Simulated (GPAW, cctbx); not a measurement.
# Spherical atoms fitted to a bonded crystal: Cu₂O

Cu₂O (space group Pn3̄m, No. 224), a = 4.327 Å. X-ray intensities were simulated from a density by PBE in GPAW (a 550 eV cutoff and 5 × 5 × 5 k-points), with known thermal motion and noise (60,000 counts for the strongest reflection, and 0.5 % on top), and then refined in cctbx with spherical atoms, as is usual. The goodness of fit tells how far the misfit exceeds the noise, for three ranges of the data; d is the spacing of the reflecting planes.

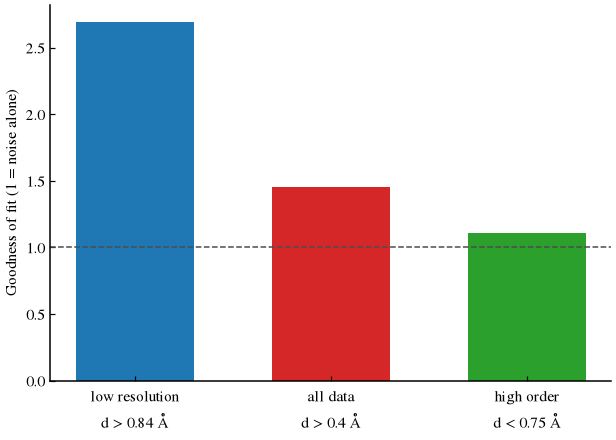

With the low-resolution data alone the goodness of fit is 2.7, with the high-order data 1.1. Electrons moved by bonding scatter mostly to low angles, and spherical atoms can't follow them there. In all three fits the displacement parameters stay within 5 % or three standard uncertainties of the true ones.

Run times and hardware (Cu2O), on shared hosts:

| program | run | level | atoms | k-mesh | cutoff | hardware | runs | wall time |
| --- | --- | --- | --- | --- | --- | --- | --- | --- |
| GPAW | SCF and density | PBE | 6 | 5×5×5 | 550 eV | 8 MPI ranks of Arm Neoverse N1 | 1 | 24 s |
| cctbx | simulated reflections | – | – | – | – | 1 thread of Arm Neoverse N1 | 1 | 0.57 s |
| cctbx | refinement | – | – | – | – | 1 thread of Arm Neoverse N1 | 3 | 0.81 to 0.82 s each |

Each time is that of one step. Some steps read the files of earlier runs, which need not all be listed here.
